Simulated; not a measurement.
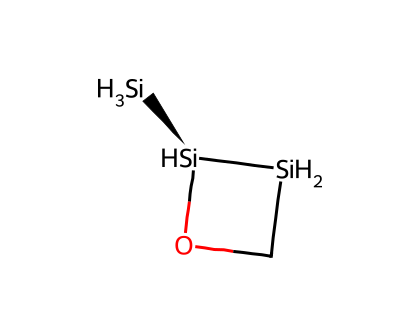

Structural formula above. Computed geometry: PBE0-D4/def2-TZVP optimisation. No frequency run is at hand to confirm it as a minimum.

What does the molecule look like in three dimensions?

Formula CH8OSi3. Its SMILES string is `[SiH3][Si@@H]1OC[SiH2]1`. Independent rings (smallest set): 1 of 4 members. Among its groups: Si–H bond, Si–O bond. This geometry has C1 symmetry. Coordination, clear cases only: 1 Si tetrahedral; 1 O bent; 1 C tetrahedral.

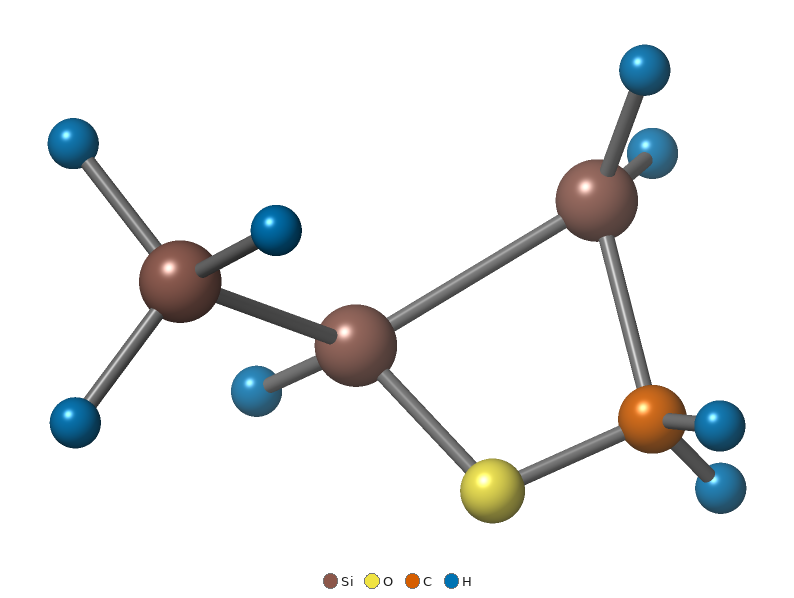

Run time: a run of the PBE0-D4/def2-TZVP relaxation behind this (13 atoms in its input) needed 49 s on 4 threads of Arm Neoverse V1. The host was shared, so the time is rough. The program was a development build.
